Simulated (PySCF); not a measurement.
# C4N4S4V ([V(NCS)4]-): the cost of one run

Computed with PySCF 2.14.0 and routines of our own; the level stands in each step. Atoms count from 0.

## 1. The system as given

13 atoms, charge -1, states of the metal's open shell are computed; geometry from: model start, shaken.

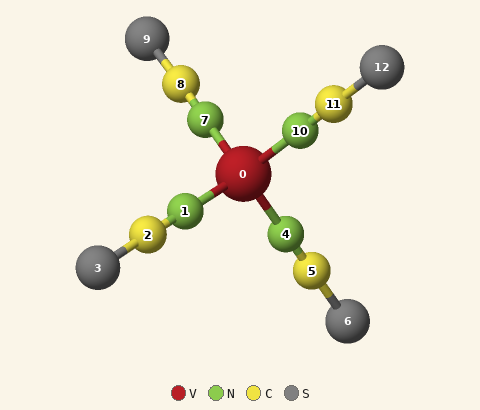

The starting geometry (vanadium red, nitrogen green, carbon yellow, sulfur grey); sticks join atoms by distance alone.

## 2. Geometry optimisation at PBE0-D3(BJ)/def2-SVP

The job: settings as JSON, then the geometry in Å.

```
{"job": {"xc": "PBE0", "basis": "def2-SVP", "d3": "d3bj", "grid": 1, "maxiter": 45, "kind": "geom"}, "charge": -1, "metal": "V", "open_shell": "d2"}
V      0.000020     0.004480    -0.004110
N      1.083610     1.090140     1.082090
C      1.773370     1.792570     1.765080
S      2.704240     2.720890     2.718900
N     -1.095380    -1.110920     1.096530
C     -1.762040    -1.792630     1.765600
S     -2.742060    -2.732890     2.685920
N     -1.100490     1.077950    -1.092900
C     -1.770110     1.769660    -1.810220
S     -2.721630     2.712820    -2.711850
N      1.074010    -1.104130    -1.111640
C      1.760330    -1.756550    -1.784580
S      2.713060    -2.700280    -2.722300
```

Launch:

```
$ OMP_NUM_THREADS=1 python lf_run.py task.json out
```

The driver reads the jobs from task.json and runs them one after another.

Q: Estimate the wall time and peak memory of this first job on 1 thread of Arm Neoverse V2, shared host.

About 7.8 min, with a peak of 1.3 GiB.
